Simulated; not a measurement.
# LiSi3N2: from a guess to a relaxed structure

Aim: relax a trial structure of LiSi3N2 and see where it ends.

Program: an electronic-structure code. Level of theory: DFT PBE, scalar-relativistic, plane waves, PAW. These are calculated values, not measurements.

### 1 The system as given

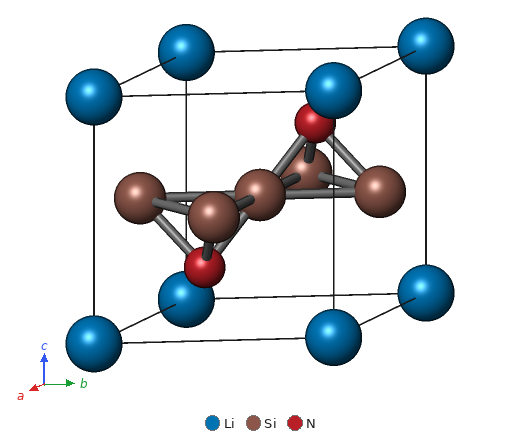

Start, viewed slightly off an axis; lithium blue, silicon brown, nitrogen red. Atoms on the faces are drawn again on the opposite ones.

Coordinates:

```
Li Si N
1.0
     4.68041    0.00000    0.00000
    -2.34020    4.05335    0.00000
     0.00000    0.00000    4.87605
Li Si N
1 3 2
Direct
  0.00000 0.00000 0.00000
  0.50000 0.00000 0.50000
  0.00000 0.50000 0.50000
  0.50000 0.50000 0.50000
  0.33333 0.66667 0.75886
  0.66667 0.33333 0.24114
```

Recipe of the guess: random cell by space group and Wyckoff sites (P-3m1, No. 164). Its size is a rough estimate.

### 2 The guess as it stands, on a coarse mesh

Contents of input.yaml:

```yaml
crystal:
  lattice:
    - [4.68040543, 0.0, 0.0]
    - [-2.34020271, 4.05335, 0.0]
    - [0.0, 0.0, 4.87605189]
  atoms:
    - { symbol: Li, position: [0.0, 0.0, 0.0] }
    - { symbol: Si, position: [0.5, 0.0, 0.5] }
    - { symbol: Si, position: [0.0, 0.5, 0.5] }
    - { symbol: Si, position: [0.5, 0.5, 0.5] }
    - { symbol: "N", position: [0.33333333, 0.66666667, 0.75886484] }
    - { symbol: "N", position: [0.66666667, 0.33333333, 0.24113516] }
basis:
  ecutwfc: 420
kpoints:
  mp_grid: { grid: [6, 6, 4] }
hamiltonian:
  xc: pbe
scf:
  occupations: { method: gaussian, width: 0.1 }
  lower_state_search: "off"
output:
  forces: true
  stress: true
  eigenvalues: true
```

Launch:

```
$ dft run input.yaml --threads 1 --pin off --max-ram 2560MiB --backend cpu --events-out ev --progress --plain --runs-dir out
```

Output (excerpt; [...] marks lines left out):

```text
Warning: RAYON_NUM_THREADS=1 ignored (pool sized by the plan → 1); use --threads N
[...]
Pseudopotentials: kind: paw
Pseudopotential: Li, paw, valence charge 3, recommended cutoff 420 eV (normal), Li.paw
Pseudopotential: Si, paw, valence charge 4, recommended cutoff 420 eV (normal), Si.paw
Pseudopotential: N, paw, valence charge 5, recommended cutoff 420 eV (normal), N.paw
Functional definition: PBE
[...]
Crystal: 6 atoms, lattice volume = 92.505 Å³
Basis set: ecut = 420 eV, 1847 PW (Γ), exchange–correlation on 64×64×72 points (8 copies of the dense FFT grid, shifted against one another)
Bands: 19, of which v1, the nominal top of the filled ones, is band 13 counted from 1 (12 counted from 0)
Symmetry: 12 space group operations
[...]
  atom   1  Li    -0.00000000     0.00000000     0.00000000
  atom   2  Si    -0.00000000     0.00000000     0.00000000
  atom   3  Si     0.00000000     0.00000000    -0.00000000
  atom   4  Si    -0.00000000    -0.00000000     0.00000000
  atom   5  N     -0.00000000    -0.00000000     0.93419606
  atom   6  N      0.00000000     0.00000000    -0.93419606
[...]
--- Stress (GPa, compression-positive) ---
        1.645855       0.000000       0.000000
        0.000000       1.645855      -0.000000
        0.000000      -0.000000       3.445023
  P = ⅓ Tr σ = 2.2456 GPa (22.456 kbar)
--- Band table (eV; the first three rows and the last of 24) ---
  k-point 0: bands = ["-42.1644", "-12.0183", "-10.5054", "-2.2256", "-1.2099", "-1.2099", "-0.5674", "0.1276", "0.1276", "2.1224", "3.7764", "4.4122", "4.4122", "7.3271", "7.3271", "8.1218", "10.8347", "11.3268", "12.2936"]
[...]
```

Run time: 5.6 s. Hardware: 1 thread of AMD EPYC (Zen 3), shared host; peak memory 0.37 GiB.

Read-out: pressure 2.2 GPa, largest force 0.93 eV/Å, gap on this mesh none (metal). A guess like this is first relaxed loosely on the coarse mesh.

### 3 Spin check on a coarse mesh

input.yaml, as its differences from that of step 2:

```diff
@@ -10,4 +10,4 @@
     - { symbol: Si, position: [0.5, 0.5, 0.5] }
-    - { symbol: "N", position: [0.33333333, 0.66666667, 0.75886484] }
-    - { symbol: "N", position: [0.66666667, 0.33333333, 0.24113516] }
+    - { symbol: "N", position: [0.33333333, 0.66666667, 0.75886484], spin: 1.0 }
+    - { symbol: "N", position: [0.66666667, 0.33333333, 0.24113516], spin: 1.0 }
 basis:
@@ -25 +25,4 @@
   eigenvalues: true
+  populations: true
+magnetization:
+  spin_polarized: true
```

Launch:

```
$ dft run input.yaml --threads 1 --pin off --max-ram 2560MiB --backend cpu --events-out ev --progress --plain --runs-dir out
```

Output (excerpt; [...] marks lines left out):

```text
[...]
SCF converged after 17 iterations
Magnetization: 0.0000 μB (12.5000 up, 12.5000 down)
Absolute magnetization: 0.0000 μB (∫|ρ↑−ρ↓|, with the PAW one-centre terms)
Spin contamination: 0.0000 ħ² per cell (⟨S²⟩ above its minimum at these occupations)
[...]
--- Löwdin populations: 6 sites ---
  site symbol       q [e]    m [muB]
     0     Li      2.2654    -0.0000
     1     Si      3.5107     0.0000
     2     Si      3.5107     0.0000
     3     Si      3.5107     0.0000
     4      N      5.8386     0.0000
     5      N      5.8386     0.0000
  spilling = 0.021012 (of n_electrons = 25.000000)
```

Run time: 20 s. Hardware: 1 thread of AMD EPYC (Zen 3), shared host; peak memory 0.41 GiB.

Per atom:

| atom | Löwdin electrons |
| --- | --- |
| Li1 | 2.27 |
| Si2 | 3.51 |
| Si3 | 3.51 |
| Si4 | 3.51 |
| N5 | 5.84 |
| N6 | 5.84 |

The Löwdin counts miss 0.53 of the 25 electrons, which the atomic orbitals do not span, so they are no charges.

The same cell is solved with trial moments on N. The largest site moment that stays is 0.00 μB and the cell's total 0.00 μB. The workflow keeps spin only above 0.25 μB on a site, so the next run goes without spin.

(Part 1 of 3 ends here.)
